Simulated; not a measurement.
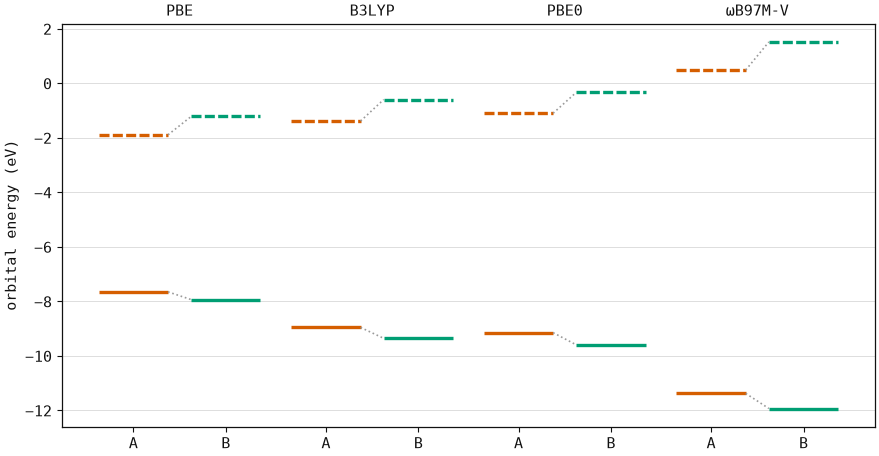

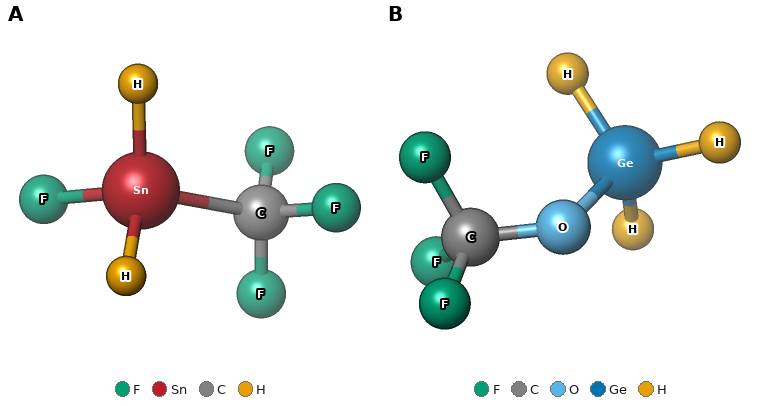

One change: A, CH₂F₄Sn (SMILES [F][SnH2][C](F)(F)F), becomes B, CH₃F₃GeO (SMILES FC(F)(F)[O][GeH3]). SnH₂F (bound through Sn) on C is replaced by GeH₃O (bound through O). HOMO (solid) and LUMO (dashed) computed in def2-TZVPP at PBE0-D4/def2-TZVP geometries, both minima by their frequencies, gas phase. Empty levels above zero depend strongly on the basis.

**What does the change do to HOMO and LUMO?**

PBE: the HOMO falls by 0.28 eV, the LUMO rises by 0.67 eV, and the separation goes from 5.76 to 6.72 eV. B3LYP: the HOMO falls by 0.40 eV, the LUMO rises by 0.79 eV, and the separation goes from 7.57 to 8.76 eV. PBE0: the HOMO falls by 0.45 eV, the LUMO rises by 0.77 eV, and the separation goes from 8.05 to 9.26 eV. ωB97M-V: the HOMO falls by 0.55 eV, the LUMO rises by 1.03 eV, and the separation goes from 11.87 to 13.45 eV.

**Do the functionals agree on the effect?**

They agree on the direction for both levels; the HOMO shift lies between −0.55 and −0.28 eV and the LUMO shift between 0.67 and 1.03 eV, while the separations themselves differ by up to 6.7 eV between functionals.

Note: core potentials past krypton; spin-orbit coupling is left out, and with Sn it can shift these values.
